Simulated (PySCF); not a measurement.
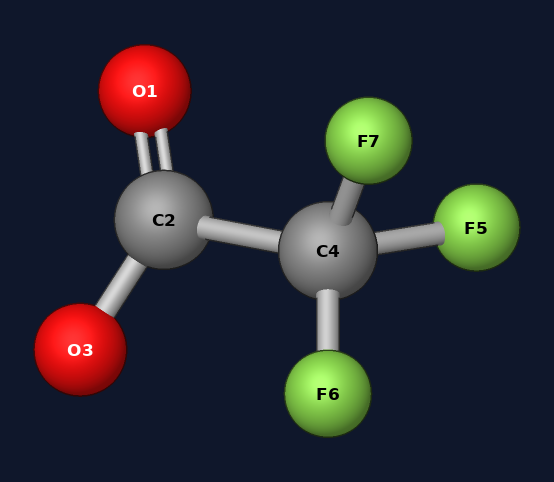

The questions are on isotropic NMR shieldings of the O atoms. State: charge −1, singlet. Geometry: a frame of a GFN2-xTB molecular-dynamics simulation, not a minimum. Properties computed with GIAO PBE0/pcSseg-1 NMR shielding, non-relativistic, gas phase (PySCF 2.14.0).

List the isotropic NMR shieldings of the O atoms.

| atom | σ (ppm) |
| --- | --- |
| O1 | 40.7 |
| O3 | 4.1 |

Cost: the PBE0/pcSseg-1 NMR shielding run behind this (7 atoms in its input) took 17 s on one thread (processor not recorded).
